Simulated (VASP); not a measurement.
**Potential calculation of Ga$_{2}$AsN (part 1 of 2)**

- system: Ga$_{2}$AsN (interface cell, 8 atoms in the cell)
- method: Kohn-Sham DFT of a periodic cell, LDA, VASP PAW LDA potentials, recommended, no spin polarisation (VASP 6.6.1)

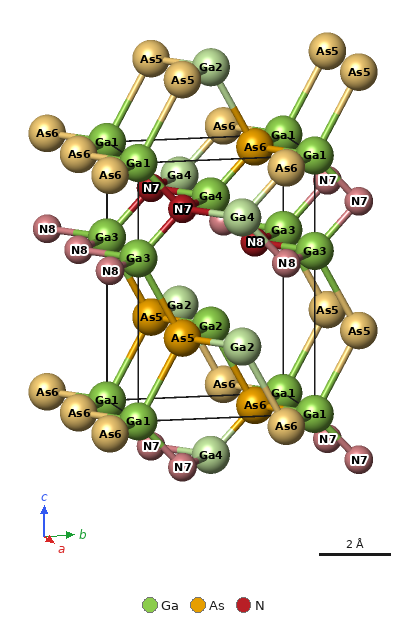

Fig. 1: The structure (ball-and-stick view of the cell of the calculation, seen slightly off an axis; neighbours outside the cell are drawn fainter; atoms are numbered from 1 in the order of the input).

INCAR:
```
PREC = Accurate
ENCUT = 220
EDIFF = 1E-6
ISMEAR = 0
SIGMA = 0.05
LREAL = False
LASPH = True
NELM = 100
ALGO = Normal
ISIF = 2
LWAVE = False
LCHARG = True
GGA = CA
LVHAR = True
```

KPOINTS:
```
regular mesh
0
Gamma
  3 2 2
```

POSCAR:
```
Ga2AsN
1.0
    3.6264619407      0.0000000000      0.0000000000
    0.0000000000      5.1285916600      0.0000000000
    0.0000000000      0.0000000000      7.3935332244
Ga As N
4 2 2
Direct
    0.0000000000      0.0000000000      0.0000000000
    0.5000000000      0.5000000000      0.3154312725
    0.0000000000      0.0000000000      0.6308625451
    0.5000000000      0.5000000000      0.8154312725
    0.0000000000      0.2500000000      0.3154312725
    0.5000000000      0.7500000000      0.0000000000
    0.0000000000      0.2500000000      0.8154312725
    0.5000000000      0.7500000000      0.6308625451
```

Run on 1 thread of Intel Xeon (Sapphire Rapids), 128 GiB of memory available, shared host.

Launched with:
```bash
cat potpaw_LDA.64/Ga_d/POTCAR potpaw_LDA.64/As/POTCAR potpaw_LDA.64/N/POTCAR > POTCAR
mpirun -np 1 vasp_std > vasp.out
```

OSZICAR:
```
N       E                     dE             d eps       ncg     rms          rms(c)
DAV:   1     0.469750870399E+03    0.46975E+03   -0.22018E+04   720   0.151E+03
DAV:   2     0.288712893597E+02   -0.44088E+03   -0.42873E+03   760   0.387E+02
DAV:   3    -0.382577258618E+02   -0.67129E+02   -0.65635E+02   824   0.129E+02
DAV:   4    -0.421645384108E+02   -0.39068E+01   -0.38728E+01   896   0.309E+01
DAV:   5    -0.422581746121E+02   -0.93636E-01   -0.93427E-01   848   0.424E+00    0.113E+01
DAV:   6    -0.392193227454E+02    0.30389E+01   -0.11396E+01  1133   0.329E+01    0.610E+00
DAV:   7    -0.390092180708E+02    0.21010E+00   -0.22649E+00   799   0.894E+00    0.372E+00
DAV:   8    -0.389117267463E+02    0.97491E-01   -0.59260E-01   802   0.603E+00    0.134E+00
DAV:   9    -0.388960736131E+02    0.15653E-01   -0.84531E-02   840   0.367E+00    0.515E-01
DAV:  10    -0.388961339901E+02   -0.60377E-04   -0.30483E-02   848   0.134E+00    0.295E-01
DAV:  11    -0.388961271318E+02    0.68584E-05   -0.51299E-03   840   0.870E-01    0.109E-01
DAV:  12    -0.388961928466E+02   -0.65715E-04   -0.12655E-03   876   0.430E-01    0.517E-02
DAV:  13    -0.388961768542E+02    0.15992E-04   -0.24501E-04   920   0.190E-01    0.277E-02
DAV:  14    -0.388961795455E+02   -0.26914E-05   -0.88126E-05   922   0.778E-02    0.981E-03
DAV:  15    -0.388961801752E+02   -0.62964E-06   -0.16617E-05   856   0.568E-02    0.521E-03
DAV:  16    -0.388961800756E+02    0.99548E-07   -0.23307E-06   525   0.246E-02
   1 F= -.38896180E+02 E0= -.38896175E+02  d E =-.977367E-05
```

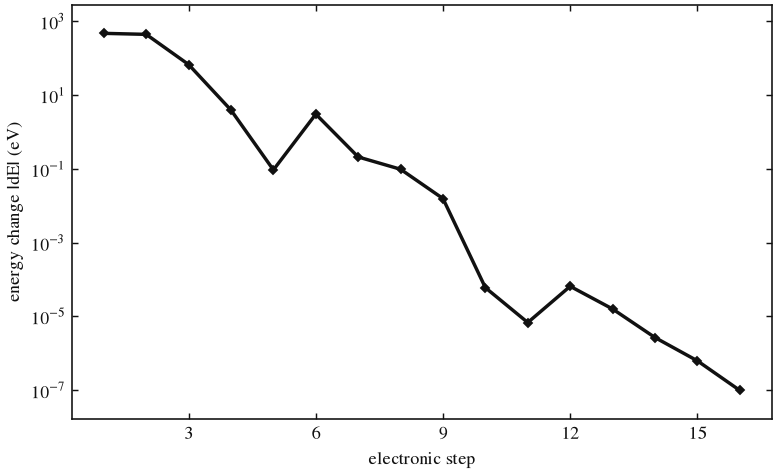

Fig. 2: Convergence of the self-consistent field: energy change |dE| against the electronic step. It takes 16 electronic steps. The density is held fixed in the first few steps, and dE rises again when its update begins.

Parts of OUTCAR:
```
PREC = Accurate
   ENCUT = 220
   EDIFF = 1E-6
   ISMEAR = 0
   LREAL = False
   LASPH = True
   NELM = 100
   ISIF = 2
   GGA = CA

 ion  position               nearest neighbor table
   1  0.000  0.000  0.000-   7 1.87   6 2.22   6 2.22   5 2.66   3 2.73
   2  0.500  0.500  0.315-   5 2.22   5 2.22   6 2.66
   3  0.000  0.000  0.631-   7 1.87   8 2.22   8 2.22   5 2.66   1 2.73
   4  0.500  0.500  0.815-   8 1.87   6 1.87   7 2.22   7 2.22
   5  0.000  0.250  0.315-   2 2.22   2 2.22   1 2.66   3 2.66
   6  0.500  0.750  0.000-   4 1.87   1 2.22   1 2.22   2 2.66
   7  0.000  0.250  0.815-   3 1.87   1 1.87   4 2.22   4 2.22
   8  0.500  0.750  0.631-   4 1.87   3 2.22   3 2.22

  LATTYP: Found a simple orthorhombic cell.
 ALAT       =     3.6264619407
 B/A-ratio  =     1.4142135624
 C/A-ratio  =     2.0387731473

  Lattice vectors:

 A1 = (   3.6264619407,   0.0000000000,   0.0000000000)
 A2 = (   0.0000000000,   5.1285916600,   0.0000000000)
 A3 = (   0.0000000000,   0.0000000000,   7.3935332244)

Analysis of symmetry for initial positions (statically):
=====================================================================
 Subroutine PRICEL returns:
 Original cell was already a primitive cell.

 Routine SETGRP: Setting up the symmetry group for a
 simple orthorhombic supercell.

 Subroutine GETGRP returns: Found  2 space group operations
 (whereof  2 operations were pure point group operations)
 out of a pool of  8 trial point group operations.

The static configuration has the point symmetry C_1h.

Analysis of symmetry for dynamics (positions and initial velocities):
=====================================================================
 Subroutine PRICEL returns:
 Original cell was already a primitive cell.

 Routine SETGRP: Setting up the symmetry group for a
 simple orthorhombic supercell.

 Subroutine GETGRP returns: Found  2 space group operations
 (whereof  2 operations were pure point group operations)
 out of a pool of  8 trial point group operations.

The dynamic configuration has the point symmetry C_1h.

 Subroutine INISYM returns: Found  2 space group operations
 (whereof  2 operations are pure point group operations),
 and found     1 'primitive' translations

----------------------------------------------------------------------------------------

                                     Primitive cell

  volume of cell :     137.5097

  direct lattice vectors                    reciprocal lattice vectors
     3.626461941  0.000000000  0.000000000     0.275750860  0.000000000  0.000000000
     0.000000000  5.128591660  0.000000000     0.000000000  0.194985303  0.000000000
     0.000000000  0.000000000  7.393533224     0.000000000  0.000000000  0.135253331

  length of vectors
     3.626461941  5.128591660  7.393533224     0.275750860  0.194985303  0.135253331

  position of ions in fractional coordinates (direct lattice)
     0.000000000  0.000000000  0.000000000
     0.500000000  0.500000000  0.315431272
     0.000000000  0.000000000  0.630862545
     0.500000000  0.500000000  0.815431272
     0.000000000  0.250000000  0.315431272
     0.500000000  0.750000000  0.000000000
     0.000000000  0.250000000  0.815431272
     0.500000000  0.750000000  0.630862545

  ion indices of the primitive-cell ions
   primitive index   ion index
                 1           1
                 2           2
                 3           3
                 4           4
                 5           5
                 6           6
                 7           7
                 8           8

----------------------------------------------------------------------------------------

 KPOINTS: regular mesh

Automatic generation of k-mesh.
 Grid dimensions read from file:
 generate k-points for:    3    2    2

 Generating k-lattice:

  Cartesian coordinates                     Fractional coordinates (reciprocal lattice)
     0.091916953  0.000000000  0.000000000     0.333333333  0.000000000  0.000000000
     0.000000000  0.097492652  0.000000000     0.000000000  0.500000000  0.000000000
     0.000000000  0.000000000  0.067626666     0.000000000  0.000000000  0.500000000

  Length of vectors
     0.091916953  0.097492652  0.067626666

  Shift w.r.t. Gamma in fractional coordinates (k-lattice)
     0.000000000  0.000000000  0.000000000

 Subroutine IBZKPT returns following result:
 ===========================================

 Found      8 irreducible k-points:

 Following reciprocal coordinates:
            Coordinates               Weight
  0.000000  0.000000  0.000000      1.000000
  0.333333  0.000000  0.000000      2.000000
  0.000000  0.500000  0.000000      1.000000
  0.333333  0.500000  0.000000      2.000000
  0.000000  0.000000  0.500000      1.000000
  0.333333  0.000000  0.500000      2.000000
  0.000000  0.500000  0.500000      1.000000
  0.333333  0.500000  0.500000      2.000000
   k-points           NKPTS =      8   k-points in BZ     NKDIM =      8   number of bands    NBANDS=     43
   number of dos      NEDOS =    301   number of ions     NIONS =      8
   total plane-waves  NPLWV =  18144
   dimension x,y,z NGX =    18 NGY =   28 NGZ =   36
   dimension x,y,z NGXF=    36 NGYF=   56 NGZF=   72
   ions per type =               4   2   2
   NGX,Y,Z   is equivalent  to a cutoff of   8.25,  9.08,  8.09 a.u.
   NGXF,Y,Z  is equivalent  to a cutoff of  16.50, 18.15, 16.19 a.u.
 SYSTEM =  unknown system
   PREC   = accura    normal or accurate (medium, high low for compatibility)
   ISTART =      0    job   : 0-new  1-cont  2-samecut
   ICHARG =      2    charge: 1-file 2-atom 10-const
   ISPIN  =      1    spin polarized calculation?
   LNONCOLLINEAR =      F non collinear calculations
   LSORBIT =      F    spin-orbit coupling
   LASPH  =      T    aspherical Exc in radial PAW
   ENCUT  =  220.0 eV  16.17 Ry    4.02 a.u.   4.39  6.20  8.94*2*pi/ulx,y,z
   NELM   =    100;   NELMIN=  2; NELMDL= -5     # of ELM steps
   EDIFF  = 0.1E-05   stopping-criterion for ELM
   LREAL  =      F    real-space projection
   EDIFFG = 0.1E-04   stopping-criterion for IOM
   NSW    =      0    number of steps for IOM
   IBRION =     -1    ionic relax: 0-MD 1-quasi-New 2-CG
   NFREE  =      0    steps in history (QN), initial steepest desc. (CG)
   ISIF   =      2    stress and relaxation
   ISYM   =      2    0-nonsym 1-usesym 2-fastsym
   POTIM  = 0.5000    time-step for ionic-motion
   TEBEG  =    0.0;   TEEND  =   0.0 temperature during run
   PSTRESS=    0.0 pullay stress
   NELECT =      72.0000    total number of electrons
   NUPDOWN=      -1.0000    fix difference up-down
   EMIN   =  10.00;   EMAX   =-10.00  energy-range for DOS
   EFERMI =   0.00;   METHOD = LEGACY
   ISMEAR =     0;   SIGMA  =   0.05  broadening in eV -4-tet -1-fermi 0-gaus
   EFERMI_NEDOS =   21; number of points for ismear=-14 and -15
   IALGO  =     38    algorithm
   IMIX   =      4    mixing-type and parameters
     AMIX     =   0.40;   BMIX     =  1.00
     AMIX_MAG =   1.60;   BMIX_MAG =  1.00
  volume/ion in A,a.u.               =      17.19       116.00
  Fermi-wavevector in a.u.,A,eV,Ry     =   1.319495  2.493485 23.688672  1.741068
  Thomas-Fermi vector in A             =   2.449389
   LORBIT       =      0    0 simple, 1 ext, 2 COOP (PROOUT), +10 PAW based schemes
   GGA     = CA    functional components
   LHFCALC =     F    Hartree Fock is set to
   AEXX    =    0.0000 exact exchange contribution
   IVDW    =     0    specifies the selected vdW correction
   LEPSILON=     F    determine dielectric tensor
   LRPA    =     F    only Hartree local field effects (RPA)
 non-spin polarized calculation
 Gauss-broadening in eV      SIGMA  =   0.05
  energy-cutoff  :      220.00
  volume of cell :      137.51
 maximum number of plane-waves:      1030
 NGX is ok and might be reduce to    18
   NGX =  9   NGY = 13   NGZ = 17

 number of electron      72.0000442 magnetization

 Free energy of the ion-electron system (eV)
  ---------------------------------------------------
  ext. energy  EPLUGINS =         0.00000000
  ---------------------------------------------------
  free energy    TOTEN  =       -38.89618008 eV

  energy without entropy =      -38.89617030  energy(sigma->0) =      -38.89617519

 E-fermi :   4.4325     XC(G=0): -10.6143     alpha+bet :-10.8430

 val. band max:        4.3009611155   @ k =   0.0000   0.5000   0.5000
 cond. band min:       4.5571224881   @ k =   0.0000   0.0000   0.0000
 fundamental gap:      0.2561613726
 Fermi energy:         4.4325275285

 k-point     1 :       0.0000    0.0000    0.0000
  band No.  band energies     occupation
      1     -12.2192      2.00000
      2     -11.8484      2.00000
      3     -11.4628      2.00000
      4     -11.1914      2.00000
      5     -11.1446      2.00000
      6     -11.1045      2.00000
      7     -11.0125      2.00000
      8     -10.9350      2.00000
      9     -10.9083      2.00000
     10     -10.8982      2.00000
     11     -10.8737      2.00000
     12     -10.8472      2.00000
     13     -10.7902      2.00000
     14     -10.7540      2.00000
     15     -10.7335      2.00000
     16     -10.6831      2.00000
     17     -10.5644      2.00000
     18     -10.4474      2.00000
     19     -10.4156      2.00000
     20     -10.3756      2.00000
     21     -10.3688      2.00000
     22      -8.7119      2.00000
     23      -7.7717      2.00000
     24      -7.1701      2.00000
     25      -3.2048      2.00000
     26      -1.3667      2.00000
     27      -0.6580      2.00000
     28       0.4336      2.00000
     29       0.8125      2.00000
     30       0.8912      2.00000
     31       1.7790      2.00000
     32       3.0776      2.00000
     33       3.2785      2.00000
     34       3.4777      2.00000
     35       3.9323      2.00000
     36       4.2522      2.00000
     37       4.5571      0.00042
     38       5.4676      0.00000
     39       6.5119      0.00000
     40       7.8071      0.00000
     41       8.1082      0.00000
     42       8.4606      0.00000
     43       9.3743      0.00000
```

Cost: the VASP run behind this (8 atoms in its input) took 16 s on one MPI rank of Intel Xeon Platinum 8488C (Sapphire Rapids). The machine was shared with other jobs, which can slow a run.
